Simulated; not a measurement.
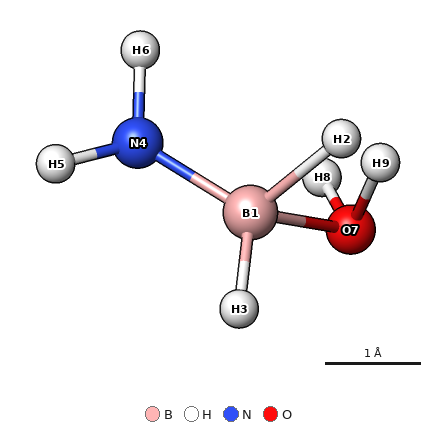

Fig. 1: The starting structure (ball-and-stick view, seen at a tilt; atoms are numbered from 1 in the order of the input). Bond lengths as drawn: B–H 1.21 to 1.42 Å, B–N 1.44 Å, B–O 1.60 Å, H–N 1.01 Å and H–O 0.97 to 1.23 Å.

Run report: BNH₆O, molecular dynamics (part 1 of 3)

- system: BNH₆O
- method: RKS B3LYP/def2-SVP

It belongs to a series of runs on one base structure; here: dynamics from the highest image of the converged band. Figures and captions count atoms from 1; the log counts them from 0 in places.

### Input file
```yaml
crystal:
  periodic: [false, false, false]
  atoms:
    - { symbol: B, position_ang: [-0.169396, 0.229359, 0.035365] }
    - { symbol: H, position_ang: [-0.375185, -0.087622, 1.399366] }
    - { symbol: H, position_ang: [0.842751, -0.34371, -0.281407] }
    - { symbol: "N", position_ang: [-1.344908, 0.059369, -0.780207] }
    - { symbol: H, position_ang: [-1.358979, -0.70253, -1.447522] }
    - { symbol: H, position_ang: [-2.277264, 0.261528, -0.436092] }
    - { symbol: O, position_ang: [0.124465, 1.746636, 0.46483] }
    - { symbol: H, position_ang: [-0.642426, 2.27713, 0.197432] }
    - { symbol: H, position_ang: [-0.193358, 0.936141, 1.339633] }
basis:
  gaussian: { orbitals: def2-SVP }
hamiltonian:
  xc: b3lyp
md:
  timestep: 0.5
  n_steps: 200
  ensemble: nve
  temperature: 100.0
  initial_velocities: maxwell_boltzmann
  seed: 5817
```

Run on 1 thread of Arm Neoverse V2, 24 GiB of memory available, shared host.

Launch command:
```bash
dft run input.yaml --threads 1 --pin off --max-ram 2048MiB --backend cpu --events-out ev --progress --plain --runs-dir out
```

### The program's output
```
Engine: dft, aarch64-unknown-linux-gnu
Functional definition: B3LYP
  parameter a0 = 0.2
  parameter ax = 0.72
  parameter ac = 0.81
  exchange = (1 - a0 - ax)*slater_x + ax*b88_x + a0*exact_x
  correlation = (1 - ac)*vwn_rpa_c + ac*lyp_c
796 factors; integrals over basis functions are off by at most 4.6e-4 eV
mean field evaluation 1: about -4299.6971 eV, gradient 6.4e1 eV
mean field evaluation 2: about -4288.2378 eV, gradient 9.6e1 eV
mean field evaluation 4: about -4307.5460 eV, gradient 3.9e0 eV
mean field evaluation 8: about -4307.5745 eV, gradient 3.2e-2 eV
mean field -4307.57450072 eV, -158.3004431225 hartree, gradient 2.7e-5 eV, S^2 0.000000; 0 other end points of the search recorded, 0 dependent functions left out
the calculation of the forces begins
reference -4307.57472074 eV, -158.3004512082 hartree; 13, 13 occupied and 59, 59 virtual orbitals, 796 factors
md step     0: t =     0.00 fs  T =   100.0 K  F+E_penalty+E_count = -4307.57450072 eV  E_kin = 0.090482 eV  conserved = -4307.48401872 eV  (23 SCF iters)
these checks for a lower state are left out or cut short: starts, cluster_reference, orbital_swaps, neighbouring_geometries, increment
796 factors; integrals over basis functions are off by at most 4.6e-4 eV
mean field evaluation 16: about -4307.5768 eV, gradient 1.2e-3 eV
mean field -4307.57195409 eV, -158.3003495356 hartree, gradient 3.7e-5 eV, S^2 0.000000; 0 other end points of the search recorded, 0 dependent functions left out
the calculation of the forces begins
reference -4307.57217353 eV, -158.3003576000 hartree; 13, 13 occupied and 59, 59 virtual orbitals, 796 factors
md step     1: t =     0.50 fs  T =    97.2 K  F+E_penalty+E_count = -4307.57195409 eV  E_kin = 0.087991 eV  conserved = -4307.48396262 eV  (24 SCF iters)
[... from here on the SCF iterations and repeated set-up lines of each step are left out, up to the last step ...]
md step     2: t =     1.00 fs  T =    90.0 K  F+E_penalty+E_count = -4307.56523793 eV  E_kin = 0.081434 eV  conserved = -4307.48380417 eV  (24 SCF iters)
md step     3: t =     1.50 fs  T =    80.9 K  F+E_penalty+E_count = -4307.55681236 eV  E_kin = 0.073195 eV  conserved = -4307.48361711 eV  (25 SCF iters)
md step     4: t =     2.00 fs  T =    73.0 K  F+E_penalty+E_count = -4307.54955333 eV  E_kin = 0.066054 eV  conserved = -4307.48349935 eV  (25 SCF iters)
md step     5: t =     2.50 fs  T =    68.3 K  F+E_penalty+E_count = -4307.54526873 eV  E_kin = 0.061758 eV  conserved = -4307.48351036 eV  (25 SCF iters)
md step     6: t =     3.00 fs  T =    66.5 K  F+E_penalty+E_count = -4307.54380509 eV  E_kin = 0.060176 eV  conserved = -4307.48362957 eV  (25 SCF iters)
md step     7: t =     3.50 fs  T =    65.8 K  F+E_penalty+E_count = -4307.54334820 eV  E_kin = 0.059574 eV  conserved = -4307.48377469 eV  (25 SCF iters)
md step     8: t =     4.00 fs  T =    63.9 K  F+E_penalty+E_count = -4307.54165847 eV  E_kin = 0.057798 eV  conserved = -4307.48386050 eV  (25 SCF iters)
md step     9: t =     4.50 fs  T =    59.2 K  F+E_penalty+E_count = -4307.53737522 eV  E_kin = 0.053527 eV  conserved = -4307.48384784 eV  (25 SCF iters)
md step    10: t =     5.00 fs  T =    51.8 K  F+E_penalty+E_count = -4307.53064735 eV  E_kin = 0.046895 eV  conserved = -4307.48375237 eV  (25 SCF iters)
md step    11: t =     5.50 fs  T =    43.4 K  F+E_penalty+E_count = -4307.52292403 eV  E_kin = 0.039301 eV  conserved = -4307.48362324 eV  (25 SCF iters)
md step    12: t =     6.00 fs  T =    36.1 K  F+E_penalty+E_count = -4307.51620488 eV  E_kin = 0.032689 eV  conserved = -4307.48351547 eV  (25 SCF iters)
md step    13: t =     6.50 fs  T =    31.7 K  F+E_penalty+E_count = -4307.51217475 eV  E_kin = 0.028705 eV  conserved = -4307.48346994 eV  (22 SCF iters)
md step    14: t =     7.00 fs  T =    31.0 K  F+E_penalty+E_count = -4307.51154734 eV  E_kin = 0.028044 eV  conserved = -4307.48350364 eV  (22 SCF iters)
md step    15: t =     7.50 fs  T =    33.4 K  F+E_penalty+E_count = -4307.51379263 eV  E_kin = 0.030187 eV  conserved = -4307.48360575 eV  (22 SCF iters)
md step    16: t =     8.00 fs  T =    37.1 K  F+E_penalty+E_count = -4307.51731444 eV  E_kin = 0.033575 eV  conserved = -4307.48373906 eV  (25 SCF iters)
md step    17: t =     8.50 fs  T =    40.0 K  F+E_penalty+E_count = -4307.52005175 eV  E_kin = 0.036204 eV  conserved = -4307.48384811 eV  (25 SCF iters)
md step    18: t =     9.00 fs  T =    40.3 K  F+E_penalty+E_count = -4307.52035514 eV  E_kin = 0.036477 eV  conserved = -4307.48387797 eV  (25 SCF iters)
md step    19: t =     9.50 fs  T =    37.6 K  F+E_penalty+E_count = -4307.51782138 eV  E_kin = 0.034017 eV  conserved = -4307.48380466 eV  (25 SCF iters)
md step    20: t =    10.00 fs  T =    33.1 K  F+E_penalty+E_count = -4307.51363209 eV  E_kin = 0.029973 eV  conserved = -4307.48365946 eV  (25 SCF iters)
md step    21: t =    10.50 fs  T =    29.3 K  F+E_penalty+E_count = -4307.51004739 eV  E_kin = 0.026525 eV  conserved = -4307.48352287 eV  (25 SCF iters)
md step    22: t =    11.00 fs  T =    28.4 K  F+E_penalty+E_count = -4307.50916647 eV  E_kin = 0.025687 eV  conserved = -4307.48347927 eV  (21 SCF iters)
md step    23: t =    11.50 fs  T =    31.1 K  F+E_penalty+E_count = -4307.51165533 eV  E_kin = 0.028098 eV  conserved = -4307.48355751 eV  (22 SCF iters)
md step    24: t =    12.00 fs  T =    36.0 K  F+E_penalty+E_count = -4307.51631423 eV  E_kin = 0.032605 eV  conserved = -4307.48370960 eV  (25 SCF iters)
md step    25: t =    12.50 fs  T =    40.8 K  F+E_penalty+E_count = -4307.52079520 eV  E_kin = 0.036948 eV  conserved = -4307.48384690 eV  (25 SCF iters)
md step    26: t =    13.00 fs  T =    43.2 K  F+E_penalty+E_count = -4307.52294468 eV  E_kin = 0.039046 eV  conserved = -4307.48389895 eV  (25 SCF iters)
md step    27: t =    13.50 fs  T =    42.1 K  F+E_penalty+E_count = -4307.52189934 eV  E_kin = 0.038052 eV  conserved = -4307.48384773 eV  (25 SCF iters)
md step    28: t =    14.00 fs  T =    38.3 K  F+E_penalty+E_count = -4307.51839767 eV  E_kin = 0.034674 eV  conserved = -4307.48372382 eV  (25 SCF iters)
md step    29: t =    14.50 fs  T =    34.0 K  F+E_penalty+E_count = -4307.51433345 eV  E_kin = 0.030752 eV  conserved = -4307.48358173 eV  (25 SCF iters)
md step    30: t =    15.00 fs  T =    31.4 K  F+E_penalty+E_count = -4307.51191202 eV  E_kin = 0.028437 eV  conserved = -4307.48347514 eV  (22 SCF iters)
md step    31: t =    15.50 fs  T =    32.4 K  F+E_penalty+E_count = -4307.51279962 eV  E_kin = 0.029359 eV  conserved = -4307.48344046 eV  (22 SCF iters)
md step    32: t =    16.00 fs  T =    37.6 K  F+E_penalty+E_count = -4307.51753845 eV  E_kin = 0.034050 eV  conserved = -4307.48348846 eV  (25 SCF iters)
md step    33: t =    16.50 fs  T =    46.2 K  F+E_penalty+E_count = -4307.52537603 eV  E_kin = 0.041775 eV  conserved = -4307.48360092 eV  (25 SCF iters)
md step    34: t =    17.00 fs  T =    56.2 K  F+E_penalty+E_count = -4307.53456269 eV  E_kin = 0.050830 eV  conserved = -4307.48373283 eV  (25 SCF iters)
md step    35: t =    17.50 fs  T =    65.5 K  F+E_penalty+E_count = -4307.54306943 eV  E_kin = 0.059245 eV  conserved = -4307.48382412 eV  (24 SCF iters)
md step    36: t =    18.00 fs  T =    72.6 K  F+E_penalty+E_count = -4307.54952569 eV  E_kin = 0.065702 eV  conserved = -4307.48382356 eV  (25 SCF iters)
md step    37: t =    18.50 fs  T =    77.7 K  F+E_penalty+E_count = -4307.55399512 eV  E_kin = 0.070276 eV  conserved = -4307.48371922 eV  (24 SCF iters)
md step    38: t =    19.00 fs  T =    82.4 K  F+E_penalty+E_count = -4307.55812870 eV  E_kin = 0.074572 eV  conserved = -4307.48355646 eV  (24 SCF iters)
md step    39: t =    19.50 fs  T =    89.6 K  F+E_penalty+E_count = -4307.56445243 eV  E_kin = 0.081033 eV  conserved = -4307.48341947 eV  (24 SCF iters)
md step    40: t =    20.00 fs  T =   101.4 K  F+E_penalty+E_count = -4307.57509056 eV  E_kin = 0.091712 eV  conserved = -4307.48337836 eV  (24 SCF iters)
md step    41: t =    20.50 fs  T =   118.6 K  F+E_penalty+E_count = -4307.59071831 eV  E_kin = 0.107278 eV  conserved = -4307.48344055 eV  (24 SCF iters)
md step    42: t =    21.00 fs  T =   140.2 K  F+E_penalty+E_count = -4307.61045221 eV  E_kin = 0.126901 eV  conserved = -4307.48355122 eV  (24 SCF iters)
md step    43: t =    21.50 fs  T =   164.7 K  F+E_penalty+E_count = -4307.63267770 eV  E_kin = 0.149037 eV  conserved = -4307.48364024 eV  (24 SCF iters)
md step    44: t =    22.00 fs  T =   190.6 K  F+E_penalty+E_count = -4307.65613245 eV  E_kin = 0.172461 eV  conserved = -4307.48367147 eV  (24 SCF iters)
md step    45: t =    22.50 fs  T =   217.6 K  F+E_penalty+E_count = -4307.68050785 eV  E_kin = 0.196850 eV  conserved = -4307.48365806 eV  (24 SCF iters)
md step    46: t =    23.00 fs  T =   246.1 K  F+E_penalty+E_count = -4307.70631160 eV  E_kin = 0.222669 eV  conserved = -4307.48364301 eV  (24 SCF iters)
md step    47: t =    23.50 fs  T =   277.0 K  F+E_penalty+E_count = -4307.73425598 eV  E_kin = 0.250592 eV  conserved = -4307.48366417 eV  (24 SCF iters)
md step    48: t =    24.00 fs  T =   310.5 K  F+E_penalty+E_count = -4307.76468362 eV  E_kin = 0.280961 eV  conserved = -4307.48372287 eV  (24 SCF iters)
md step    49: t =    24.50 fs  T =   346.7 K  F+E_penalty+E_count = -4307.79749124 eV  E_kin = 0.313717 eV  conserved = -4307.48377404 eV  (24 SCF iters)
md step    50: t =    25.00 fs  T =   385.6 K  F+E_penalty+E_count = -4307.83268283 eV  E_kin = 0.348926 eV  conserved = -4307.48375718 eV  (24 SCF iters)
md step    51: t =    25.50 fs  T =   428.2 K  F+E_penalty+E_count = -4307.87109212 eV  E_kin = 0.387424 eV  conserved = -4307.48366821 eV  (23 SCF iters)
md step    52: t =    26.00 fs  T =   476.0 K  F+E_penalty+E_count = -4307.91429494 eV  E_kin = 0.430683 eV  conserved = -4307.48361194 eV  (23 SCF iters)
md step    53: t =    26.50 fs  T =   529.8 K  F+E_penalty+E_count = -4307.96310018 eV  E_kin = 0.479362 eV  conserved = -4307.48373808 eV  (24 SCF iters)
md step    54: t =    27.00 fs  T =   587.4 K  F+E_penalty+E_count = -4308.01559352 eV  E_kin = 0.531513 eV  conserved = -4307.48408045 eV  (24 SCF iters)
md step    55: t =    27.50 fs  T =   643.7 K  F+E_penalty+E_count = -4308.06688923 eV  E_kin = 0.582404 eV  conserved = -4307.48448535 eV  (24 SCF iters)
md step    56: t =    28.00 fs  T =   692.6 K  F+E_penalty+E_count = -4308.11143345 eV  E_kin = 0.626692 eV  conserved = -4307.48474166 eV  (22 SCF iters)
md step    57: t =    28.50 fs  T =   730.8 K  F+E_penalty+E_count = -4308.14601910 eV  E_kin = 0.661260 eV  conserved = -4307.48475892 eV  (23 SCF iters)
md step    58: t =    29.00 fs  T =   758.7 K  F+E_penalty+E_count = -4308.17106015 eV  E_kin = 0.686461 eV  conserved = -4307.48459888 eV  (23 SCF iters)
md step    59: t =    29.50 fs  T =   779.5 K  F+E_penalty+E_count = -4308.18967269 eV  E_kin = 0.705297 eV  conserved = -4307.48437586 eV  (23 SCF iters)
md step    60: t =    30.00 fs  T =   797.7 K  F+E_penalty+E_count = -4308.20593893 eV  E_kin = 0.721770 eV  conserved = -4307.48416922 eV  (24 SCF iters)
md step    61: t =    30.50 fs  T =   817.4 K  F+E_penalty+E_count = -4308.22360647 eV  E_kin = 0.739588 eV  conserved = -4307.48401889 eV  (24 SCF iters)
md step    62: t =    31.00 fs  T =   841.5 K  F+E_penalty+E_count = -4308.24538049 eV  E_kin = 0.761430 eV  conserved = -4307.48395083 eV  (23 SCF iters)
md step    63: t =    31.50 fs  T =   871.4 K  F+E_penalty+E_count = -4308.27247017 eV  E_kin = 0.788483 eV  conserved = -4307.48398722 eV  (24 SCF iters)
md step    64: t =    32.00 fs  T =   906.4 K  F+E_penalty+E_count = -4308.30423285 eV  E_kin = 0.820097 eV  conserved = -4307.48413601 eV  (24 SCF iters)
md step    65: t =    32.50 fs  T =   943.5 K  F+E_penalty+E_count = -4308.33805828 eV  E_kin = 0.853685 eV  conserved = -4307.48437360 eV  (23 SCF iters)
md step    66: t =    33.00 fs  T =   978.2 K  F+E_penalty+E_count = -4308.36975946 eV  E_kin = 0.885129 eV  conserved = -4307.48463086 eV  (23 SCF iters)
md step    67: t =    33.50 fs  T =  1005.6 K  F+E_penalty+E_count = -4308.39468509 eV  E_kin = 0.909892 eV  conserved = -4307.48479355 eV  (24 SCF iters)
md step    68: t =    34.00 fs  T =  1022.0 K  F+E_penalty+E_count = -4308.40950832 eV  E_kin = 0.924767 eV  conserved = -4307.48474149 eV  (24 SCF iters)
md step    69: t =    34.50 fs  T =  1027.4 K  F+E_penalty+E_count = -4308.41405916 eV  E_kin = 0.929622 eV  conserved = -4307.48443671 eV  (23 SCF iters)
md step    70: t =    35.00 fs  T =  1025.5 K  F+E_penalty+E_count = -4308.41191407 eV  E_kin = 0.927912 eV  conserved = -4307.48400168 eV  (23 SCF iters)
md step    71: t =    35.50 fs  T =  1022.3 K  F+E_penalty+E_count = -4308.40866554 eV  E_kin = 0.924986 eV  conserved = -4307.48367992 eV  (23 SCF iters)
md step    72: t =    36.00 fs  T =  1022.2 K  F+E_penalty+E_count = -4308.40851468 eV  E_kin = 0.924867 eV  conserved = -4307.48364786 eV  (22 SCF iters)
md step    73: t =    36.50 fs  T =  1025.6 K  F+E_penalty+E_count = -4308.41180556 eV  E_kin = 0.927946 eV  conserved = -4307.48385945 eV  (22 SCF iters)
md step    74: t =    37.00 fs  T =  1029.5 K  F+E_penalty+E_count = -4308.41561755 eV  E_kin = 0.931504 eV  conserved = -4307.48411315 eV  (22 SCF iters)
md step    75: t =    37.50 fs  T =  1030.4 K  F+E_penalty+E_count = -4308.41653288 eV  E_kin = 0.932281 eV  conserved = -4307.48425146 eV  (23 SCF iters)
md step    76: t =    38.00 fs  T =  1026.3 K  F+E_penalty+E_count = -4308.41287147 eV  E_kin = 0.928617 eV  conserved = -4307.48425492 eV  (23 SCF iters)
md step    77: t =    38.50 fs  T =  1017.7 K  F+E_penalty+E_count = -4308.40502398 eV  E_kin = 0.920844 eV  conserved = -4307.48418032 eV  (23 SCF iters)
md step    78: t =    39.00 fs  T =  1006.3 K  F+E_penalty+E_count = -4308.39463052 eV  E_kin = 0.910551 eV  conserved = -4307.48407953 eV  (23 SCF iters)
md step    79: t =    39.50 fs  T =   994.4 K  F+E_penalty+E_count = -4308.38374611 eV  E_kin = 0.899765 eV  conserved = -4307.48398133 eV  (23 SCF iters)
md step    80: t =    40.00 fs  T =   984.1 K  F+E_penalty+E_count = -4308.37431064 eV  E_kin = 0.890400 eV  conserved = -4307.48391059 eV  (23 SCF iters)
md step    81: t =    40.50 fs  T =   976.8 K  F+E_penalty+E_count = -4308.36769960 eV  E_kin = 0.883803 eV  conserved = -4307.48389632 eV  (24 SCF iters)
md step    82: t =    41.00 fs  T =   972.9 K  F+E_penalty+E_count = -4308.36426126 eV  E_kin = 0.880305 eV  conserved = -4307.48395626 eV  (23 SCF iters)
md step    83: t =    41.50 fs  T =   971.4 K  F+E_penalty+E_count = -4308.36306099 eV  E_kin = 0.878986 eV  conserved = -4307.48407467 eV  (22 SCF iters)
md step    84: t =    42.00 fs  T =   970.3 K  F+E_penalty+E_count = -4308.36216059 eV  E_kin = 0.877971 eV  conserved = -4307.48418962 eV  (24 SCF iters)
md step    85: t =    42.50 fs  T =   967.5 K  F+E_penalty+E_count = -4308.35960099 eV  E_kin = 0.875393 eV  conserved = -4307.48420802 eV  (27 SCF iters)
md step    86: t =    43.00 fs  T =   962.4 K  F+E_penalty+E_count = -4308.35481871 eV  E_kin = 0.870754 eV  conserved = -4307.48406492 eV  (27 SCF iters)
md step    87: t =    43.50 fs  T =   956.9 K  F+E_penalty+E_count = -4308.34959175 eV  E_kin = 0.865787 eV  conserved = -4307.48380516 eV  (26 SCF iters)
md step    88: t =    44.00 fs  T =   954.6 K  F+E_penalty+E_count = -4308.34735312 eV  E_kin = 0.863750 eV  conserved = -4307.48360301 eV  (26 SCF iters)
md step    89: t =    44.50 fs  T =   958.3 K  F+E_penalty+E_count = -4308.35070991 eV  E_kin = 0.867077 eV  conserved = -4307.48363272 eV  (27 SCF iters)
md step    90: t =    45.00 fs  T =   967.2 K  F+E_penalty+E_count = -4308.35905289 eV  E_kin = 0.875169 eV  conserved = -4307.48388398 eV  (27 SCF iters)
md step    91: t =    45.50 fs  T =   977.7 K  F+E_penalty+E_count = -4308.36876094 eV  E_kin = 0.884602 eV  conserved = -4307.48415930 eV  (26 SCF iters)
md step    92: t =    46.00 fs  T =   985.5 K  F+E_penalty+E_count = -4308.37596489 eV  E_kin = 0.891678 eV  conserved = -4307.48428647 eV  (27 SCF iters)
md step    93: t =    46.50 fs  T =   988.8 K  F+E_penalty+E_count = -4308.37896454 eV  E_kin = 0.894692 eV  conserved = -4307.48427238 eV  (27 SCF iters)
md step    94: t =    47.00 fs  T =   988.0 K  F+E_penalty+E_count = -4308.37818238 eV  E_kin = 0.893962 eV  conserved = -4307.48422068 eV  (27 SCF iters)
md step    95: t =    47.50 fs  T =   984.2 K  F+E_penalty+E_count = -4308.37471075 eV  E_kin = 0.890534 eV  conserved = -4307.48417663 eV  (27 SCF iters)
md step    96: t =    48.00 fs  T =   978.6 K  F+E_penalty+E_count = -4308.36959731 eV  E_kin = 0.885493 eV  conserved = -4307.48410393 eV  (27 SCF iters)
md step    97: t =    48.50 fs  T =   972.9 K  F+E_penalty+E_count = -4308.36426306 eV  E_kin = 0.880289 eV  conserved = -4307.48397455 eV  (27 SCF iters)
md step    98: t =    49.00 fs  T =   969.3 K  F+E_penalty+E_count = -4308.36085643 eV  E_kin = 0.877030 eV  conserved = -4307.48382684 eV  (27 SCF iters)
md step    99: t =    49.50 fs  T =   970.3 K  F+E_penalty+E_count = -4308.36168579 eV  E_kin = 0.877945 eV  conserved = -4307.48374116 eV  (27 SCF iters)
md step   100: t =    50.00 fs  T =   977.3 K  F+E_penalty+E_count = -4308.36803039 eV  E_kin = 0.884249 eV  conserved = -4307.48378091 eV  (24 SCF iters)
md step   101: t =    50.50 fs  T =   989.4 K  F+E_penalty+E_count = -4308.37919592 eV  E_kin = 0.895247 eV  conserved = -4307.48394888 eV  (27 SCF iters)
md step   102: t =    51.00 fs  T =  1003.9 K  F+E_penalty+E_count = -4308.39248703 eV  E_kin = 0.908309 eV  conserved = -4307.48417837 eV  (27 SCF iters)
md step   103: t =    51.50 fs  T =  1016.6 K  F+E_penalty+E_count = -4308.40424256 eV  E_kin = 0.919882 eV  conserved = -4307.48436088 eV  (27 SCF iters)
md step   104: t =    52.00 fs  T =  1024.6 K  F+E_penalty+E_count = -4308.41149516 eV  E_kin = 0.927088 eV  conserved = -4307.48440741 eV  (27 SCF iters)
md step   105: t =    52.50 fs  T =  1026.7 K  F+E_penalty+E_count = -4308.41332591 eV  E_kin = 0.929014 eV  conserved = -4307.48431230 eV  (24 SCF iters)
```

Time and hardware: the B3LYP/def2-SVP dynamics run behind this (9 atoms in its input) took 6.2 min (wall time) on one thread of Arm Neoverse V2. The machine was shared, and the program was a development build.
